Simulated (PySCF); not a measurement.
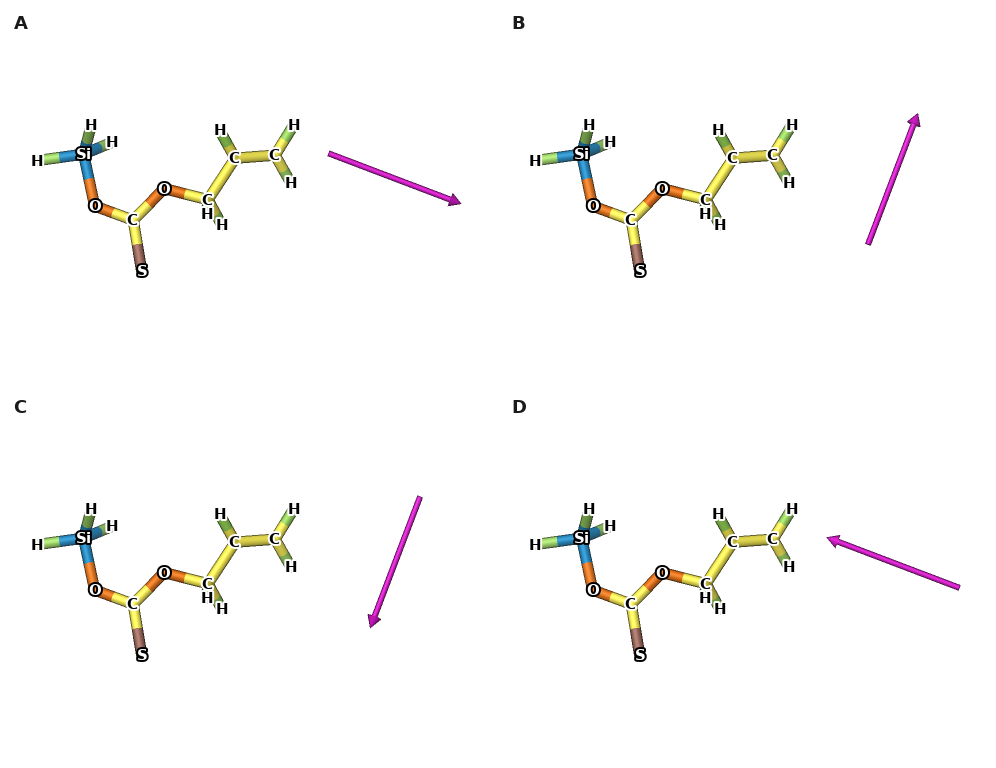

The same molecule four times, each with an arrow. The computed structure is the end point of a GFN2-xTB optimisation. No frequency run is at hand to confirm it as a minimum. Properties computed with PBE0/pcSseg-1, gas phase (PySCF 2.14.0).

> Which arrow points along the dipole moment, from the negative to the positive end?

B. The dipole moment is 4.00 D.

The geometry is semi-empirical. Around Si such bond lengths and angles can be off by a tenth of an ångström or more and by several degrees, and values that hang on the shape move with them.

Run time: the PBE0/pcSseg-1 NMR shielding run behind this (16 atoms in its input) needed 25 s (wall time) on one thread of Arm Neoverse V2, with a peak memory of 0.84 GiB. The host was shared with other jobs, which can slow a run.
